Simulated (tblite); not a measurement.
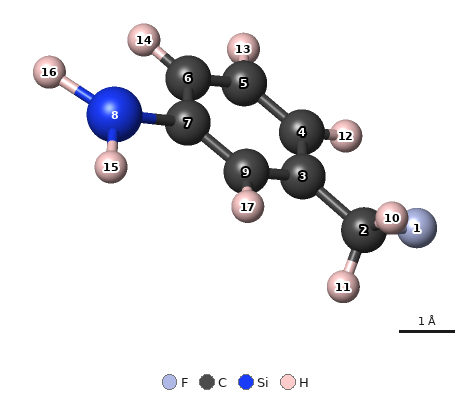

Fig. 1: The input geometry (ball-and-stick view, seen at a tilt; atoms are numbered from 1 in the order of the input). Bond lengths as drawn: C–C 1.38 to 1.50 Å, C–F 1.37 Å, C–H 1.08 to 1.10 Å, C–Si 1.84 Å and H–Si 1.45 Å.

Frequency calculation of C7H8FSi

The run: frequency calculation of C7H8FSi, multiplicity 2. Method and program: GFN2-xTB harmonic vibrations, gas phase (tblite 0.8.0).

It belongs to a series of runs on one base structure; here: X = H replaced by CH2F.

## Output
```
mode    cm-1     km/mol
  1     -12.2      7.72
  2     141.5      3.34
  3     147.6      0.24
  4     160.4     30.38
  5     174.8      0.64
  6     205.1      0.54
  7     232.3      4.97
  8     374.9      8.63
  9     381.7      1.12
 10     417.5      2.85
 11     465.3      0.11
 12     487.6     61.42
 13     572.2      2.32
 14     636.7      0.40
 15     691.3     12.87
 16     739.8    141.86
 17     760.0     31.51
 18     866.2      0.15
 19     874.4      0.30
 20     886.4      1.03
 21     920.3      0.01
 22     963.6      0.01
 23     982.0     16.59
 24    1056.9     69.00
 25    1136.3     10.34
 26    1139.3      4.98
 27    1195.8      5.48
 28    1212.3      4.79
 29    1231.7     11.10
 30    1273.0      6.84
 31    1308.6     20.64
 32    1328.2     10.95
 33    1406.4      7.07
 34    1432.9      2.13
 35    1447.7      9.64
 36    1546.4      3.68
 37    1569.9    128.25
 38    2383.3     58.91
 39    2401.5    407.26
 40    2908.0     31.43
 41    2924.2     25.57
 42    3052.2     47.57
 43    3061.1     25.59
 44    3077.2     60.04
 45    3107.7     13.42
```

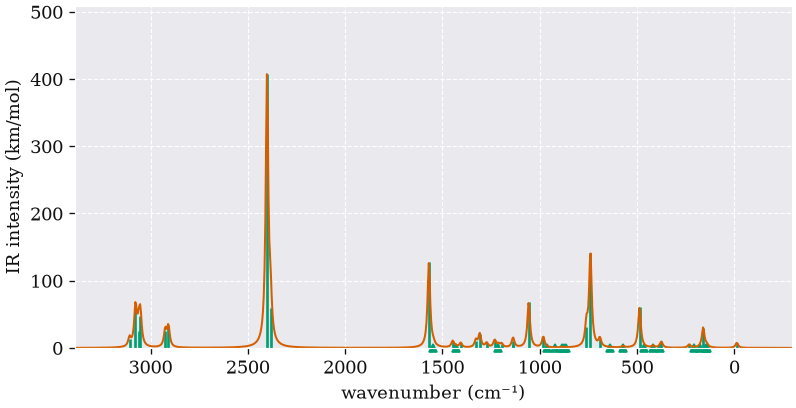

Fig. 2: Harmonic infrared spectrum, unscaled: sticks (degenerate modes added up, dark ones marked on the axis) with a Lorentzian envelope of 16 cm⁻¹ full width, scaled to the tallest stick; imaginary modes are drawn at negative wavenumbers. 45 modes from 12i to 3108 cm⁻¹, 1 imaginary beyond 8i (12i cm⁻¹): not a clean minimum; so soft a mode can be a shallow saddle, an incomplete relaxation or noise of the force constants. The strongest line is at 2402 cm⁻¹ (407 km/mol).

This output came from the following input.

## The input
```
{"job": {"kind": "ir", "xc": "GFN2-xTB", "basis": "xTB"}, "charge": 0, "multiplicity": 2}
F     -3.204633    -1.131209     0.869507
C     -2.165094    -1.379539     0.009533
C     -1.015528    -0.428728     0.207188
C     -1.047927     0.552892     1.190399
C      0.035521     1.409848     1.337863
C      1.134775     1.297162     0.518360
C      1.194868     0.309130    -0.480731
Si     2.640654     0.179949    -1.607691
C      0.090841    -0.546072    -0.614184
H     -2.571348    -1.295186    -1.006183
H     -1.852164    -2.416142     0.187647
H     -1.910909     0.644819     1.830498
H      0.010805     2.170547     2.104970
H      1.969186     1.973376     0.641995
H      2.738818    -0.946072    -2.514401
H      3.841011     0.934603    -1.311637
H      0.104127    -1.317349    -1.373042
```

The first line tells a small driver script what to run in tblite; the rest is the geometry in Å.

Launch command:
```bash
OMP_NUM_THREADS=1 python <driver script> task.json out
```

## Key numbers

- outcome: converged
- total energy: −692.6800 eV
- zero-point energy: 76.1710 kcal/mol
- hardware: 1 CPU thread, shared host
- wall time: 0.89 s
- peak memory: 0.18 GiB

Hardware used: one thread of Intel Xeon at 2.6 GHz. The machine was shared with other jobs.
